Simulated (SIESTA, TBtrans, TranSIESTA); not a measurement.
# Ga chain with one Ti atom in line: electron transport, part 4 of 4

A study of how the conductance of Ga chain with one Ti atom in line changes with the level of theory. The current runs along the third cell vector; the first and last atoms are layers of the leads.

SIESTA 5.4.2, TranSIESTA 5.4.2 and TBtrans 5.4.2; PBE, numerical atomic orbitals (DZP), PseudoDojo norm-conserving files converted to PSML; other levels are named step by step (the session's first sound run).

So far, transmission at the Fermi level: step 4 (T(E) at 0 V, case PBE, DZP) 2.34; step 6 (T(E) at 0 V, case energy shift 0.02 Ry) 2.33; step 8 (transmission at zero bias, case functional LDA) 2.38; step 10 (transmission at zero bias, case two zetas on s and p semicore shells) 2.35; step 12 (transmission at zero bias, case basis SZP) 2.42.

**15. The junction at zero bias, case lead nz 1**

This step: PBE, numerical atomic orbitals (DZP), PseudoDojo norm-conserving files converted to PSML; open system by non-equilibrium Green functions (TranSIESTA 5.4.2).

System of this step: Ga chain with one Ti atom in line. The cell holds 11 atoms: 10 Ga and 1 Ti. Cell: a = 9.000 Å, b = 9.000 Å, c = 27.751 Å, α = 90.0°, β = 90.0°, γ = 90.0°. Regions: left electrode layer, 3 atoms (3 Ga); scattering region, 5 atoms (4 Ga and 1 Ti); right electrode layer, 3 atoms (3 Ga). Vacuum lies along a and b. The structure's axis is c.

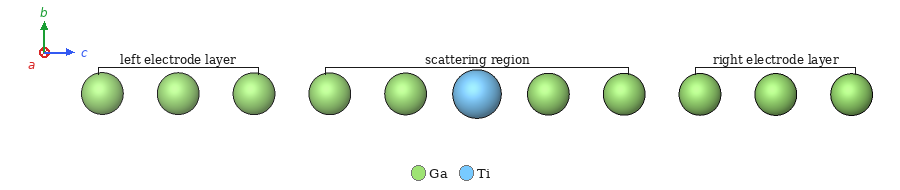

The cell of this step (gallium green, titanium blue).

Changed here: lead nz 1. The electrode was run again at this level first.

File DEV.fdf:

```
SystemLabel DEV
NumberOfAtoms 11
NumberOfSpecies 2
%block ChemicalSpeciesLabel
  1 31 Ga
  2 22 Ti
%endblock ChemicalSpeciesLabel
LatticeConstant 1.0 Ang
%block LatticeVectors
  9.000000 0.000000 0.000000
  0.000000 9.000000 0.000000
  0.000000 0.000000 27.751400
%endblock LatticeVectors
AtomicCoordinatesFormat Ang
%block AtomicCoordinatesAndAtomicSpecies
  4.500000 4.500000 1.275000 1
  4.500000 4.500000 3.825000 1
  4.500000 4.500000 6.375000 1
  4.500000 4.500000 8.925000 1
  4.500000 4.500000 11.475000 1
  4.500000 4.500000 13.875700 2
  4.500000 4.500000 16.276400 1
  4.500000 4.500000 18.826400 1
  4.500000 4.500000 21.376400 1
  4.500000 4.500000 23.926400 1
  4.500000 4.500000 26.476400 1
%endblock AtomicCoordinatesAndAtomicSpecies
XC.Functional GGA
XC.Authors PBE
PAO.BasisSize DZP
PAO.EnergyShift 0.01 Ry
PAO.SplitNorm 0.15
Mesh.Cutoff 300 Ry
ElectronicTemperature 300 K
Spin non-polarized
MaxSCFIterations 100
SCF.MustConverge true
SCF.DM.Tolerance 0.002
SCF.H.Tolerance 0.03 eV
TS.SCF.DM.Tolerance 0.0001
TS.SCF.H.Tolerance 2.205e-04 Ry
SCF.Mixer.Method Pulay
SCF.Mixer.Weight 0.1
SCF.Mixer.History 10
WriteMullikenPop 1
%block kgrid.MonkhorstPack
  1 0 0 0.0
  0 1 0 0.0
  0 0 6 0.0
%endblock kgrid.MonkhorstPack
%block TS.Elecs
  Left
  Right
%endblock TS.Elecs
%block TS.Elec.Left
  HS ELEC.TSHS
  DM-init bulk
  chemical-potential Left
  semi-inf-direction -A3
  electrode-position 1
  bulk true
  Eta 0.0001 eV
  Out-of-core true
  tbt.Out-of-core false
%endblock TS.Elec.Left
%block TS.Elec.Right
  HS ELEC.TSHS
  DM-init bulk
  chemical-potential Right
  semi-inf-direction +A3
  electrode-position end -1
  bulk true
  Eta 0.0001 eV
  Out-of-core true
  tbt.Out-of-core false
%endblock TS.Elec.Right
%block TS.ChemPots
  Left
  Right
%endblock TS.ChemPots
%block TS.ChemPot.Left
  mu V/2
  contour.eq
    begin
      C-Left
      T-Left
    end
%endblock TS.ChemPot.Left
%block TS.Contour.C-Left
  part circle
  from -80.0 eV + V/2 to -10 kT + V/2
  points 40
  method g-legendre
%endblock TS.Contour.C-Left
%block TS.Contour.T-Left
  part tail
  from prev to inf
  points 10
  method g-fermi
%endblock TS.Contour.T-Left
%block TS.ChemPot.Right
  mu -V/2
  contour.eq
    begin
      C-Right
      T-Right
    end
%endblock TS.ChemPot.Right
%block TS.Contour.C-Right
  part circle
  from -80.0 eV - V/2 to -10 kT - V/2
  points 40
  method g-legendre
%endblock TS.Contour.C-Right
%block TS.Contour.T-Right
  part tail
  from prev to inf
  points 10
  method g-fermi
%endblock TS.Contour.T-Right
TS.Elecs.Neglect.Principal true
TS.Contours.Eq.Pole 2.5 eV
%block TS.Contours.nEq
  neq
%endblock TS.Contours.nEq
%block TS.Contour.nEq.neq
  part line
  from -|V|/2 - 5 kT to |V|/2 + 5 kT
  delta 0.02 eV
  method mid-rule
%endblock TS.Contour.nEq.neq
SaveElectrostaticPotential true
DM.UseSaveDM true
SolutionMethod transiesta
TS.Voltage 0 eV
TS.SCF.dQ.Converge false
TS.Contours.nEq.Eta 0.005 eV
```

Run with:

```sh
OMP_NUM_THREADS=1 mpirun -n 2 siesta DEV.fdf > dzp.v0.scf0.out
```

What it wrote:

```text
[citations, the echo of the input, basis dumps, timers and the abort block are left out]
Parallelisations: MPI
NetCDF support
NetCDF-4 support
Lua support
DFT-D3 support

Runtime information:

                           ***********************
                           *  WELCOME TO SIESTA  *
                           ***********************

 NOTE: Siesta V5 introduces some new defaults for basis-set generation
 NOTE: which might lead to slightly different numerical results.
 NOTE: Please see the manual for full details and compatibility measures.

reinit: Reading from file DEV.fdf

reinit: -----------------------------------------------------------------------
reinit: System Name:
reinit: -----------------------------------------------------------------------
reinit: System Label: DEV
reinit: -----------------------------------------------------------------------

initatom: Reading input for the pseudopotentials and atomic orbitals ----------
Species number:   1 Atomic number:   31 Label: Ga
Species number:   2 Atomic number:   22 Label: Ti

Ground state valence configuration (from tables):   4s02  4p01  4d00  4f00
Ground state valence configuration (from tables):   4s02  4p00  3d02  4f00

---- Processing specs for species: Ga
Reading pseudopotential information in PSML from:
  Ga.psml
PSML file version: 1.1
Using libxc ids:  101 130
GGA--PBE XC_GGA_X_PBE--XC_GGA_C_PBE pb
Semicore shell(s) with 10 electrons included in the valence for Ga

---- Processing specs for species: Ti
Reading pseudopotential information in PSML from:
  Ti.psml
PSML file version: 1.1
Using libxc ids:  101 130
GGA--PBE XC_GGA_X_PBE--XC_GGA_C_PBE pb
Semicore shell(s) with  8 electrons included in the valence for Ti

---- Pseudopotential check for Ga

Pseudized shells:
4s( 2.00) rc: 1.65
4p( 1.00) rc: 1.75
3d(10.00) rc: 1.90
Valence configuration for ps generation: 3d:4s:4p: Total charge:  13.000000
Semicore shell(s): 3d
Fallback to non-perturbative polarization scheme for Ga
[...]
mix.SCF:    Variant                              = stable
mix.SCF:    History steps                        = 10
mix.SCF:    Linear mixing weight                 =     0.100000
mix.SCF:    Mixing weight                        =     0.100000
mix.SCF:    SVD condition                        = 0.1000E-07
FFT: Using FFTW.
redata: Save all siesta data in one NC              =   F
redata: ***********************************************************************

%block SCF.Mixers
  Pulay
%endblock SCF.Mixers

%block SCF.Mixer.Pulay
  # Mixing method
  method pulay
  variant stable

  # Mixing options
  weight 0.1000
  weight.linear 0.1000
  history 10
%endblock SCF.Mixer.Pulay

DM_history_depth set to one: no extrapolation allowed by default for geometry relaxation
Size of DM history Fstack: 1
Total number of electrons:   142.000000
Total ionic charge:   142.000000

* ProcessorY, Blocksize:    1  64

* Orbital distribution balance (max,min):   128    71

k-point displ. along   3 input, could be:     0.00    0.50
 Kpoints in:            4 . Kpoints trimmed:            4

siesta: k-grid: Number of k-points = 4
siesta: k-points from Monkhorst-Pack grid
siesta: k-cutoff (effective) =     4.500 Ang
siesta: k-point supercell and displacements
siesta: k-grid:     1     0     0      0.000
siesta: k-grid:     0     1     0      0.000
siesta: k-grid:     0     0     6      0.000

superc: Internal auxiliary supercell:     1 x     1 x     3  =       3
superc: Number of atoms, orbitals, and projectors:     33    597    594

 Kpoints in:            1 . Kpoints trimmed:            1

siesta: transiesta k-grid: Number of k-points = 1
siesta: transiesta k-points from Monkhorst-Pack grid
siesta: transiesta k-cutoff (effective) =     4.500 Ang
siesta: transiesta k-point supercell and displacements
siesta: k-grid:     1     0     0      0.000
siesta: k-grid:     0     1     0      0.000
siesta: k-grid:     0     0     1      0.000
Electrode: Left has very few k-points in the semi-infinite direction, at least 20 is recommended.
Electrode: Left is a Gamma-only calculation, this is not feasible.
Electrode: Left is a Gamma-only calculation, this is not feasible.
Erroneous electrode setup, check out-put
Erroneous electrode setup, check out-put
Erroneous electrode setup, check out-put
Stopping Program from Node:    0
Erroneous electrode setup, check out-put
Stopping Program from Node:    1
Stopping Program from Node:    0
Stopping Program from Node:    1
```

Elapsed: 0.79 s, on 2 MPI ranks of Arm Neoverse V2, shared host; peak memory 0.2 GiB.

The program refused the input before any cycle.

This run ended without a result.

**16. Summary of results**

```json
{
  "conductance, PBE, DZP": "2.33 G₀",
  "conductance, energy shift 0.02 Ry": "2.31 G₀",
  "conductance, functional LDA": "2.37 G₀",
  "conductance, two zetas on s and p semicore shells": "2.34 G₀",
  "conductance, basis SZP": "2.41 G₀"
}
```

**Reading.** The conductance is 2.33 G0 by PBE, DZP and spans 2.31 (energy shift 0.02 Ry) to 2.41 G0 (basis SZP) over the 5 levels of the ladder counted here; side tests aren't counted. So the choice hardly matters here. In the case PBE, DZP the junction passes 78 % of what the lead's channels allow. Among rungs that give a conductance the cost spans 1.6 to 2.7 core-minutes on shared hosts, where costs within about 30 % count as alike and the number of cycles enters too; among the ladder's rungs the cheapest within 10 % of the conductance by PBE, DZP is functional LDA, energy shift 0.02 Ry or basis SZP, a match at the Fermi level that need not hold over the whole curve. The geometry stands as built, unrelaxed; at zero bias the first case bears forces up to 1.1 eV/Å on atoms away from the electrode layers. No spin polarisation was allowed, although thin structures of Ti can carry moments. The leads are evenly spaced chains of single atoms, an idealisation: real ones can dimerise or buckle, and some carry moments. Of the session's 18 records, 4 are not shown: repeated electrode runs and relaxations, cycles of the same form as earlier ones, some side tests of settings, or summaries that rest on unsound runs.

[Logs are printed without paths, hosts, clocks, repeated set-up lines and the standing remarks that a program may print on its own settings, such as how far it seeks lower states.]

[Hosts, paths, dates, database ids (printed as entryN), source tags and the programs' standing remarks are cut or masked in the printed files.]

[The hand estimate by Mott's formula is printed only where it lies within 25 % of the full integral.]
